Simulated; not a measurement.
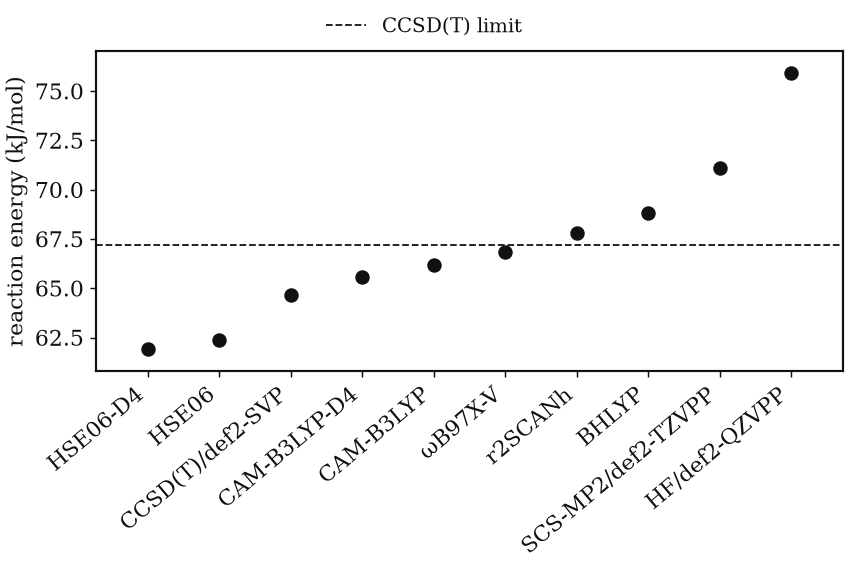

Electronic reaction energy of SiBrCl₃ (Cl[Si](Cl)(Cl)Br) + GeH₄ ([GeH4]) → GeSiH₃Cl₃ (Cl[Si](Cl)(Cl)[GeH3]) + HBr (Br) (SMILES in brackets) at several levels (functionals in def2-TZVPP unless a basis is named), isolated molecules at PBE0-D4 triple-zeta geometries, minima by their frequencies, no zero-point or thermal terms. The line is frozen-core CCSD(T) at the basis limit (MP2 extrapolated from triple and quadruple zeta, plus CCSD(T) less MP2 in a smaller set). No dispersion term is added to HSE06, CAM-B3LYP, r2SCANh and BHLYP. The distance of CCSD(T)/def2-SVP and SCS-MP2/def2-TZVPP to the limit includes basis error.

What do zero-point energy and temperature add?

Zero-point change −3.1 kJ/mol; at 298.15 K and 1 bar the CCSD(T) limit plus thermal terms gives an enthalpy of reaction of 66.7 and a free energy of 62.1 kJ/mol (harmonic PBE0-D4 modes, ideal gas).

Which level comes closest to the line (CCSD(T) limit), and which misses most?

Closest ωB97X-V (66.8 kJ/mol), against 67.2 kJ/mol; farthest HF/def2-QZVPP (75.9 kJ/mol).

Caveats: no scalar relativity up to krypton; outer-core shells are correlated without core-valence functions, which makes the correlated values less sure.
